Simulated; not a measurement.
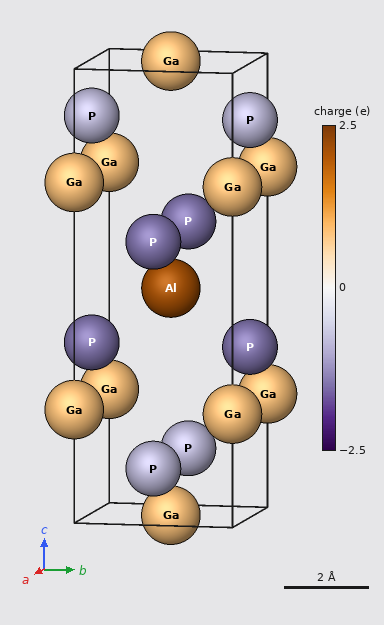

We look at a spheres-only model of the crystal slightly off an axis. The box is the simulation cell; atoms on or close to its faces, edges and corners are drawn wherever they repeat. The atoms of this AlGa$_{3}$P$_{4}$ cell are coloured by their Bader charge.

Calculation details: DFT PBE, scalar-relativistic, plane waves, PAW; plane waves up to 420 eV, k-point mesh 8×8×4, Gaussian smearing of 0.02 eV, no spin polarisation.

What do the colours say about charge transfer?

Most positive: Al; most negative: P. Charges: about Al +2.1 e; Ga +0.8 e; P -1.5 to -0.8 e.

The cell started as a structure type filled with these elements by a generator (whether the compound takes this form wasn't checked). Earlier steps of the study, as a rule a relaxation of our own, may have changed the cell and positions, so they can lie some per cent off the listed ones. The program was used for an electronic-structure calculation on it.

Run time: a run of the PBE single point behind this (8 atoms in its input) took 7 min on one thread of Intel Xeon Platinum 8175M (Skylake/Cascade Lake), with a peak memory of 0.91 GiB. The host was shared with other jobs. The program was a development build.
